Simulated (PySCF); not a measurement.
**C$_{5}$H$_{2}$FNS (SMILES [N-]=[C]c1sccc1F) (charge −1, doublet): density, localisation and related maps**

Input

```
{"job": {"kind": "epr", "basis": "pcH-1"}, "charge": -1, "multiplicity": 2}
N      3.424734    -0.645710     0.244318
C      2.268295    -0.510755     0.144556
C      0.921399    -0.348904     0.027944
S     -0.163863    -1.705106    -0.374931
C     -1.569504    -0.652539    -0.312342
C     -1.222855     0.647992    -0.003923
C      0.133005     0.812939     0.180988
F      0.694866     2.027347     0.496075
H     -2.536674    -1.068899    -0.506865
H     -1.940520     1.448290     0.081653
```

Run with:

```sh
OMP_NUM_THREADS=1 python probes_run.py task.json out
```

Geometry: GFN2-xTB.

Computed with PySCF 2.14.0, density-fitted response routines, UKS B3LYP, pcH-1 on C F H N S, non-relativistic, mean-field spin-orbit, GIAO.

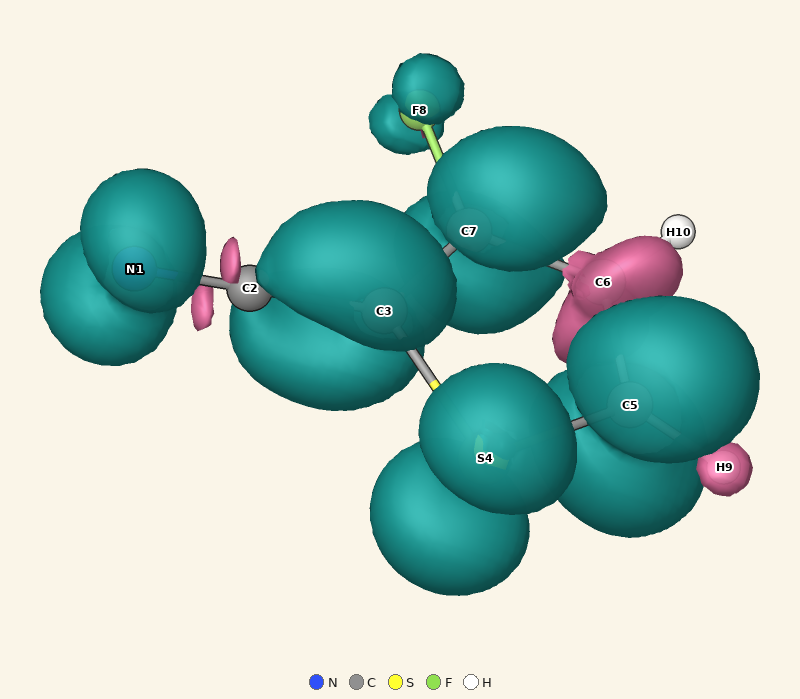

Figure 1. Isosurfaces of the spin density (α minus β) at +0.015 (teal) and −0.015 e/Å³ (pink), seen at a tilt.

**Which atoms carry the spin?**

The unpaired spin (1 electron) lies mostly on C5 (about 0.3), S4 (about 0.2), N1 (about 0.1), C7 (about 0.1) and C3 (about 0.1), in electrons by Hirshfeld's partition.

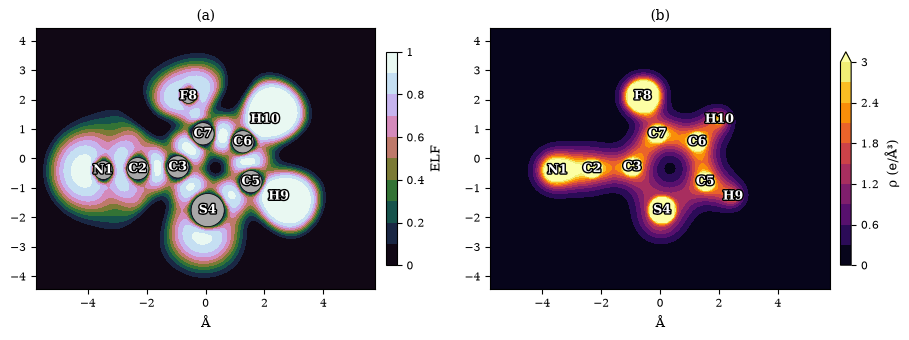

Figure 2. (a) electron localisation function; (b) total electron density on the molecular plane. Grey discs cover the atomic cores in the ELF map.

**Interpret the plot.**

- Atoms in the plane: N, C, S, F and H.
- C–N (1.17 Å): the density is about 3.4 e/Å³ at the midpoint; the ELF peaks at about 0.85 between the atoms: a short, multiple covalent bond.
- C–C (1.36 Å): the density is about 2.1 e/Å³ at the midpoint; the ELF peaks at about 0.95 between the atoms; a covalent bond.
- C–F (1.37 Å): the density is about 2.1 e/Å³ at the midpoint, with its minimum of 1.6 e/Å³ about 0.5 Å from C; the ELF peaks at about 0.85 between the atoms (a polar covalent bond).
- C–S (1.76 Å): ρ at the midpoint is about 1.3 e/Å³; the ELF peaks at about 0.90 between the atoms (localised, covalent bonding).
- C–H (1.07 Å): ρ is about 2 e/Å³ halfway; the ELF climbs to about 1 towards the hydrogen, as it does in any bond to H (an ordinary covalent bond to hydrogen).
- The ELF also peaks beside S4, N1 and F8, away from the bonds: non-bonding electrons, paired or unpaired.

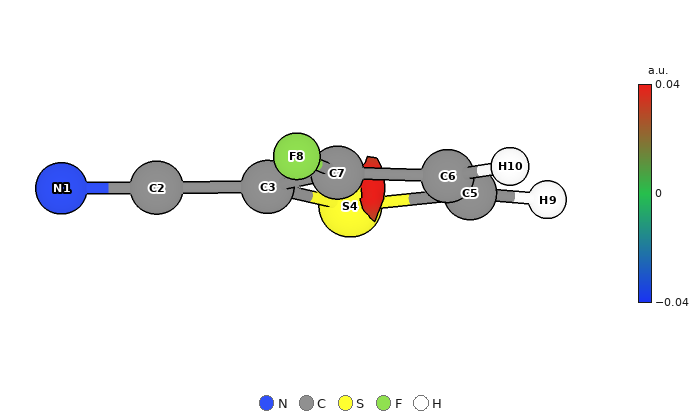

Figure 3. Non-covalent interaction (NCI) plot: the surface where the reduced density gradient is 0.4, for densities under 0.05 a.u., coloured by sign(λ₂)ρ; seen from one side.

**Identify the weak interactions.**

Inside the ring or cage of C3, S4, C5, C6 and C7: steric crowding (red).

Cost: the PySCF run behind this (10 atoms in its input) took 49 s (wall time) on one thread of Arm Neoverse V2, with a peak memory of 0.88 GiB. The host was shared with other jobs, which can slow a run.
